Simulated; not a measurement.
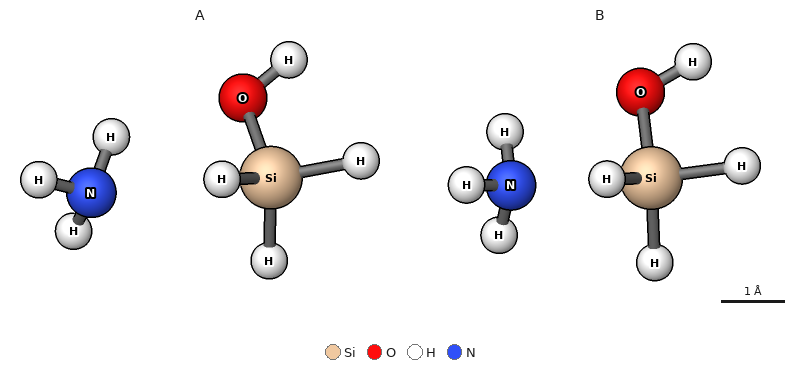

Two geometries of SiNH7O, drawn at one scale. One is the start of a relaxation, the other its converged end. The picture is a ball-and-stick view, seen at a tilt.

Method: RKS PBE0/6-31G* in the program. Settings: no spin polarisation; force threshold 0.03 eV/Å; at most 50 steps.

Which geometry has the lower energy?

Answer. Structure B is the relaxed one. The run was meant to prepare an end point of a later path (reaction) calculation, from a guessed geometry; whether the relaxed structure still is that end point isn't judged here. The largest move after the best rigid fit is that of an H atom, 0.50 Å. By element the largest moves are H 0.50 Å, Si 0.34 Å, N 0.34 Å, O 0.14 Å. Near-neighbour distances that change, for instance: N–Si 3.015 → 2.364 Å, H–N 1.035 → 1.016 Å, H–Si 1.502 → 1.520 Å, O–Si 1.680 → 1.692 Å. Bond angles that change, for instance: O–Si–H 105.4° → 99.0°, O–Si–H 112.7° → 118.5°, H–Si–H 107.0° → 101.6°. After 8 geometry steps the energy has fallen by 0.109 eV. Largest force component: 0.63 eV/Å at the start, 0.012 eV/Å at the end. Cost: 20 s on 1 thread of Arm Neoverse V2 (shared host), peak memory 0.13 GiB.

Limits of the set-up: the start holds two separate molecules, 2.2 Å apart at their closest, whose relative position is a soft coordinate and is computed without a dispersion correction.
